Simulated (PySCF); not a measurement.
**C4H4Cl3 (SMILES Cl[C](Cl)C1(Cl)CC1) (doublet): density, localisation and related maps**

Input

```
{"job": {"kind": "epr", "basis": "pcH-1"}, "charge": 0, "multiplicity": 2}
Cl     2.617194     0.117685    -1.035609
C      1.465207     0.331096     0.205914
Cl     2.077207     0.773459     1.736497
C      0.196277    -0.361106     0.121903
Cl     0.322879    -2.116804     0.561988
C     -1.089614     0.309531     0.495881
C     -0.809354    -0.030702    -0.937658
H     -1.037326     1.341457     0.806804
H     -1.823306    -0.276886     1.025734
H     -1.351382    -0.849488    -1.383319
H     -0.562358     0.764430    -1.624100
```

Run with:

```sh
OMP_NUM_THREADS=1 python probes_run.py task.json out
```

Geometry: GFN2-xTB.

Level of theory: UKS B3LYP, pcH-1 on C Cl H, non-relativistic, mean-field spin-orbit, GIAO (PySCF).

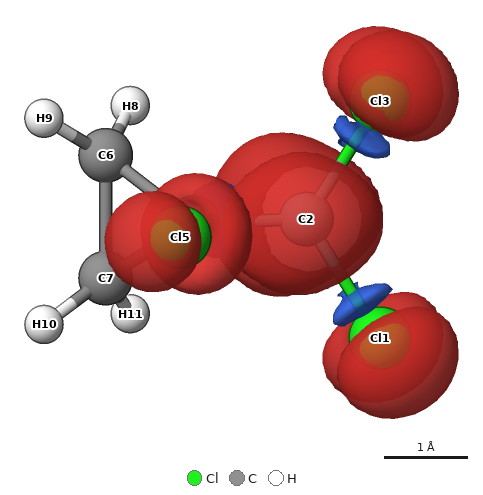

Figure 1. Isosurfaces of the spin density at +0.015 (red) and −0.015 e/Å³ (blue), seen across its widest extent.

**Where is the unpaired spin?**

The unpaired spin (1 electron) lies mostly on C2 (about 0.6), Cl1 (about 0.1), Cl3 (about 0.1) and Cl5 (about 0.1), in electrons by Hirshfeld's partition.

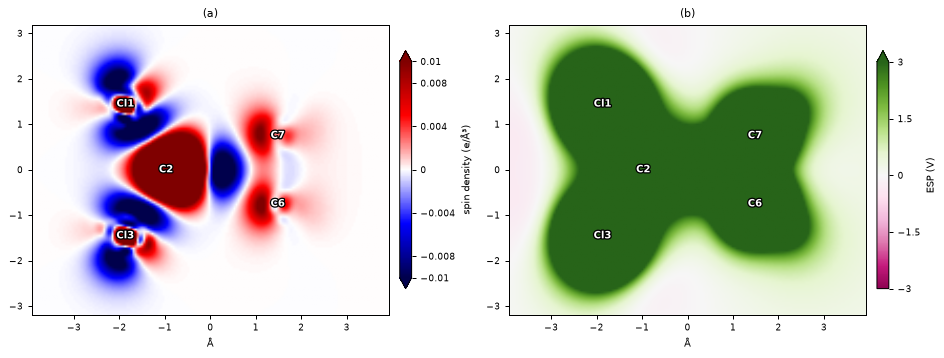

Figure 2. (a) spin density; (b) electrostatic potential on the plane of atoms Cl1, C2 and Cl3.

**Read the bonding off the picture.**

The plane passes through Cl and C nuclei. The unpaired spin (1 electron) lies mostly on C2 (about 0.6), Cl1 (about 0.1), Cl3 (about 0.1) and Cl5 (about 0.1), in electrons by Hirshfeld's partition. Outside the dense part of the molecule the potential is most negative (−0.3 V) near Cl1 and Cl3.

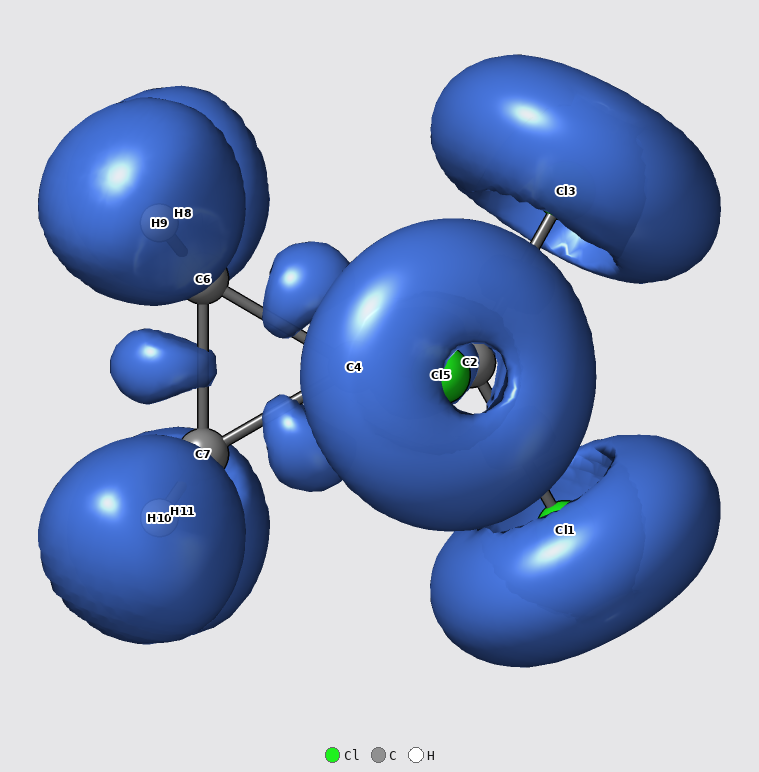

Figure 3. Isosurface of the electron localisation function at 0.8 (blue), seen at a tilt. Only the valence region is drawn (cores and ρ < 0.01 e/Å³ removed).

**Describe the localisation domains.**

The surface consists of three regions between bonded C–C atoms (shared pairs), three regions between bonded C–Cl atoms (shared pairs), four regions around hydrogen nuclei, one region on C in which the atom's valence shell and bonds are merged and three rings or bowls of non-bonding electrons around Cl.


C–C (1.45 Å): the ELF peaks at about 0.95 between the atoms, as expected for a covalent bond. C–Cl (1.71 Å): the ELF peaks at about 0.90 between the atoms, as expected for localised, covalent bonding.

The PySCF run behind this (11 atoms in its input) took 58 s of wall time on one thread of Intel Xeon Platinum 8375C, with a peak memory of 0.96 GiB. The host was shared with other jobs, which can slow a run.
